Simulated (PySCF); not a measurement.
## Electronic structure of C$_{5}$H$_{9}$BOSi in real space

Input

```
{"job": {"kind": "nmr", "xc": "PBE0", "basis": "pcSseg-1"}, "charge": 0, "multiplicity": 1}
C      1.859609    -0.452028    -1.042879
C      0.832743    -0.377847    -0.202965
C      0.182665    -1.626954     0.341649
O     -1.109073    -1.886907    -0.189303
B     -2.067236    -0.975366    -0.294633
Si    -1.687002     0.882839     0.235747
C      0.223010     0.891008     0.210894
C      0.968054     1.935474     0.557894
H      2.311165     0.434408    -1.453900
H      2.277945    -1.394983    -1.353606
H      0.097238    -1.544117     1.433510
H      0.794834    -2.503752     0.106524
H     -3.064883    -1.410476    -0.743479
H     -2.113767     1.981831    -0.646430
H     -2.076274     1.296290     1.599485
H      0.516191     2.866856     0.854593
H      2.047782     1.895754     0.576988
```

Command:

```sh
OMP_NUM_THREADS=1 python probes_run.py task.json out
```

Geometry: GFN2-xTB.

Computed with PySCF 2.14.0, PBE0/pcSseg-1, SCF density, gas phase, non-relativistic.

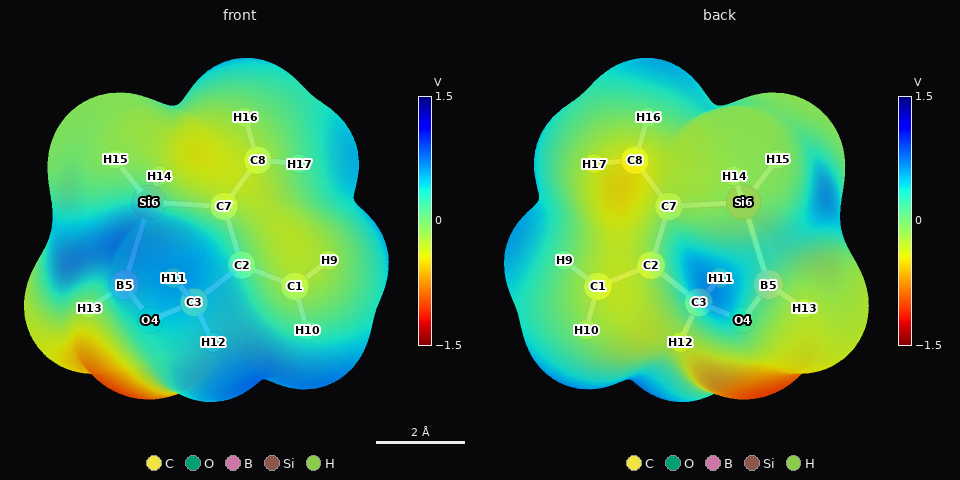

Figure 1. The electrostatic potential painted on the density surface at 0.001 e/bohr³, seen from the front and from behind; the colour scale runs from red (negative) to blue (positive).

### Describe the electrostatic potential map.

The most negative region (about −1.0 V, or −23 kcal/mol for a unit charge) lies over O4, the most positive (about +0.8 V, or +18 kcal/mol for a unit charge) over the B, H and Si atoms. O4 is a likely acceptor of a hydrogen bond.

### What dipole moment does the calculation give?

Its dipole moment is 1.50 D.

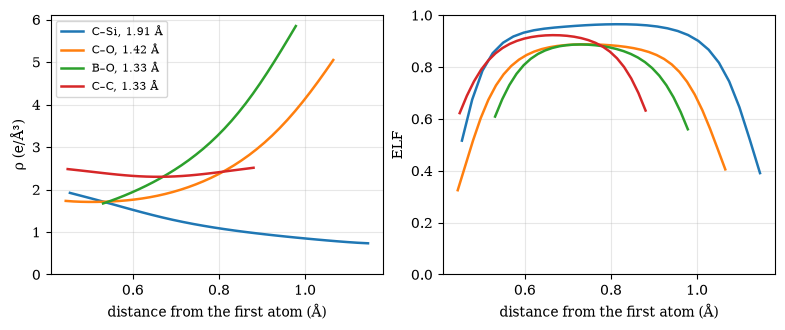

Figure 2. Total electron density and ELF along straight lines between neighbouring atoms. The curves leave out the atomic cores.

### Compare the contacts.

C–Si (1.91 Å): ρ is about 0.89 e/Å³ halfway; the ELF peaks at about 0.95 between the atoms (localised, covalent bonding).
C–O (1.42 Å): ρ at the midpoint is about 2 e/Å³, with its minimum of 1.7 e/Å³ about 0.5 Å from C; the ELF peaks at about 0.90 between the atoms (a polar covalent bond).
B–O (1.33 Å): ρ is about 2.3 e/Å³ halfway; the ELF peaks at about 0.90 between the atoms (a short, strongly polar bond).
C–C (1.33 Å): ρ is about 2.3 e/Å³ halfway; the ELF peaks at about 0.90 between the atoms (a short, multiple covalent bond).

The PBE0/pcSseg-1 NMR shielding run behind this (17 atoms in its input) needed 66 s (wall time) on one thread of Arm Neoverse N1, with a peak memory of 0.84 GiB. The host was shared with other jobs, which can slow a run.
